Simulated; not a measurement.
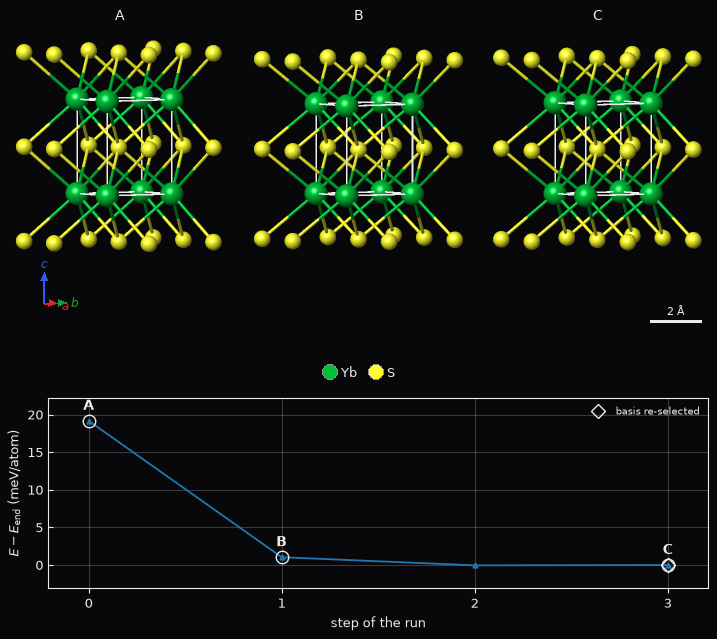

Frames of a relaxation of solid YbS (built on the WC type) (coarse preliminary run), marked on the history of the run. Style: ball-and-stick. Shown: the cell of the calculation, from a free direction.

These are results of DFT PBE, scalar-relativistic, plane waves, PAW, not measurements. Set-up: plane-wave cutoff 420 eV; k-point mesh 6 × 6 × 6; occupations gaussian; smearing width 0.05 eV; no spin polarisation; cell and atoms relaxed; force threshold 0.03 eV/Å; at most 60 steps.

### Describe the path.

No atom moves by more than 0.005 Å relative to the cell. The drawn cell changes as follows: a = b 3.797 → 3.850 Å (+1.4 %), c 3.705 → 3.562 Å (−3.9 %); the volume changes by −1.1 %. Some distances before and after: Yb–Yb 3.705 → 3.562 Å, S–Yb 2.870 → 2.848 Å. Among the angles between lasting bonds that change: S–Yb–S 80.4° → 77.4°, Yb–S–Yb 80.4° → 77.4°, Yb–S–Yb 82.8° → 85.0°. The space group stays P-6m2 (No. 187). The energy falls by 19.2 meV per atom in 2 accepted moves (3 points after the start). All forces vanish by symmetry, so only the cell relaxes. Pressure: −1.21 GPa at the start and −0.05 GPa at the end. The SCF was repeated once at an unchanged geometry on a basis and grid sized afresh for the cell, which shifted the energy by less than 0.05 meV per atom at most. From step 0 to 1: volume −1.6 %, energy −18.1 meV per atom. From step 1 to 3: volume +0.5 %, energy −1.0 meV per atom.

```json
{"step": "0", "E − E(0), meV/atom": "0.00", "pressure, GPa": "-1.21", "volume, Å³/atom": "23.126", "note": ""}
{"step": "1", "E − E(0), meV/atom": "-18.14", "pressure, GPa": "0.39", "volume, Å³/atom": "22.746", "note": ""}
{"step": "2", "E − E(0), meV/atom": "-19.22", "pressure, GPa": "-0.05", "volume, Å³/atom": "22.865", "note": ""}
{"step": "3", "E − E(0), meV/atom": "-19.18", "pressure, GPa": "-0.05", "volume, Å³/atom": "22.865", "note": "same geometry, new basis"}
```

Limits of the set-up: 4f states are treated without a Hubbard U.

Run time: the PBE cell relaxation behind this (2 atoms in its input) took 8.2 s (wall time) on 2 threads of Arm Neoverse V1, with a peak memory of 0.34 GiB. The command was `dft run input.yaml --threads 2 --pin off --max-ram 2662MiB --backend cpu --events-out ev --progress --plain --runs-dir out`. The host was shared with other jobs. The program was a development build.
